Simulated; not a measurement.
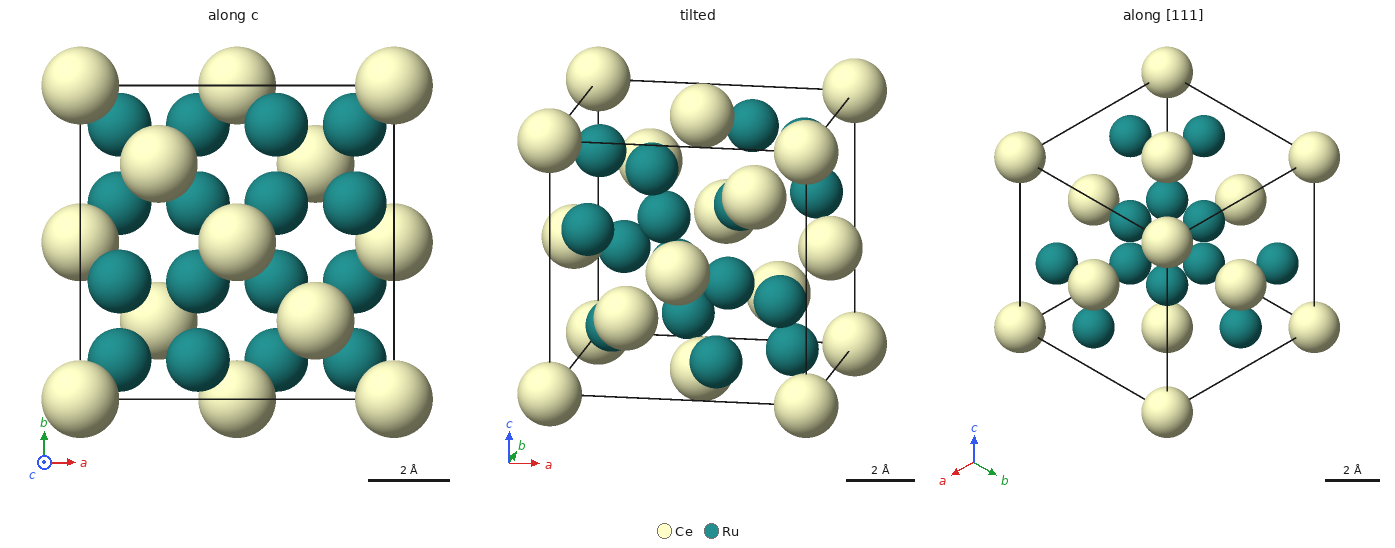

A spheres-only rendering, viewed along the c axis, slightly off an axis and along [111]. The conventional unit cell is drawn as a box.

Q: Which compound is drawn?

A: CeRu$_{2}$. The cell holds 8 Ce, 16 Ru, counting shared atoms by their share.

Q: To which lattice type does it belong?

A: Face-centred cubic.

Q: What space-group symmetry does the structure have?

A: Fd-3m (No. 227), with Ce on 8a and Ru on 16d.

Q: Give the prototype.

A: Cubic Laves phase (C15, MgCu₂ type).

The initial geometry was a structure type known for this compound. The cell was then strained or its atoms displaced on purpose. An electronic-structure calculation with the program was run on it.

Timing: the PBE+U single point behind this (6 atoms in its input) took 10 s of wall time on 4 threads of Arm Neoverse V2, with a peak memory of 0.67 GiB. The host was shared, so the time is rough. The program was a development build.
